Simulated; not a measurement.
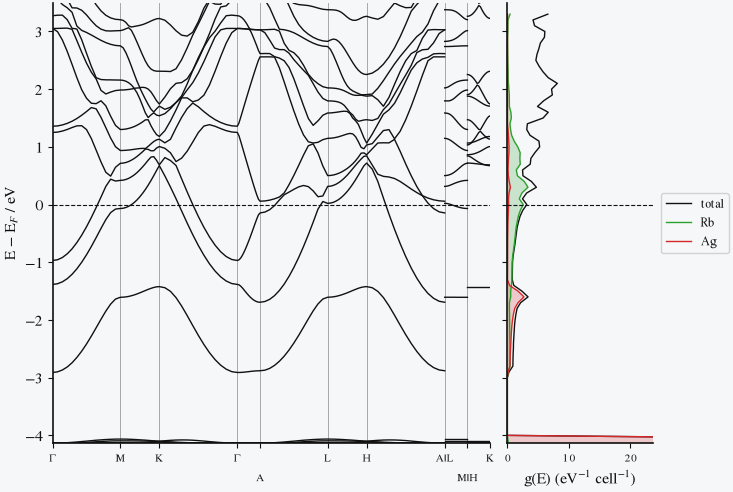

Band structure and density of states. Energies are counted from the Fermi level. The partial curves are projected on Löwdin-orthogonalised atomic shells; they sum to less than the total at higher energies, where shells without a projector contribute.

Input of the run:

```
crystal:
  lattice:
    - [5.0149773839, 0.0, 0.0]
    - [-2.507488692, 4.3430978139, 0.0]
    - [0.0, 0.0, 12.9130901]
  atoms:
    - { symbol: Rb, position: [0.6666666667, 0.3333333333, 0.827931] }
    - { symbol: Rb, position: [0.6666666667, 0.3333333333, 0.172069] }
    - { symbol: Rb, position: [0.3333333333, 0.6666666667, 0.5] }
    - { symbol: Ag, position: [0.0, 0.0, 0.0] }
basis:
  ecutwfc: 420
kpoints:
  mp_grid: { grid: [12, 12, 4] }
  band_path:
    path:
      - [[0.0, 0.0, 0.0], [0.5, 0.0, 0.0], [0.33333333, 0.33333333, 0.0], [0.0, 0.0, 0.0], [0.0, 0.0, 0.5], [0.5, 0.0, 0.5], [0.33333333, 0.33333333, 0.5], [0.0, 0.0, 0.5]]
      - [[0.5, 0.0, 0.5], [0.5, 0.0, 0.0]]
      - [[0.33333333, 0.33333333, 0.5], [0.33333333, 0.33333333, 0.0]]
    npoints: 14
hamiltonian:
  xc: pbe
scf:
  occupations: { method: gaussian, width: 0.1 }
  n_extra_bands: 10
output:
  forces: true
  stress: true
  eigenvalues: true
  populations: true
  dos: { projected: true, de: 0.02, nscf_kmesh: { grid: [15, 15, 5] } }
  bader: true
  write_density: true
  write_potential: true
  elf: true
  volumetric_format: npy
```

Launched with:
```bash
dft run input.yaml --threads 1 --pin off --max-ram 3072MiB --backend cpu --events-out ev --progress --plain --runs-dir out
```

Is there a gap at the Fermi level?

A metal: 2 bands cross the Fermi level along this path.

What is the density of states at the Fermi level?

The density of states at the Fermi level isn't well fixed here: it changes fast, and within 0.3 eV it runs from 1.8 to 4.7 per eV and cell.

What carries the states at the Fermi level?

By projected weight, the states within 0.3 eV of the Fermi level are Rb almost alone.

The structure is an invented one, so it need not be a known or stable phase.

Time and hardware: the PBE single point behind this (4 atoms in its input) took 2.5 min of wall time on one thread of Intel Xeon Platinum 8259CL (Skylake/Cascade Lake), with a peak memory of 1 GiB. The host was shared, and the program was a development build.
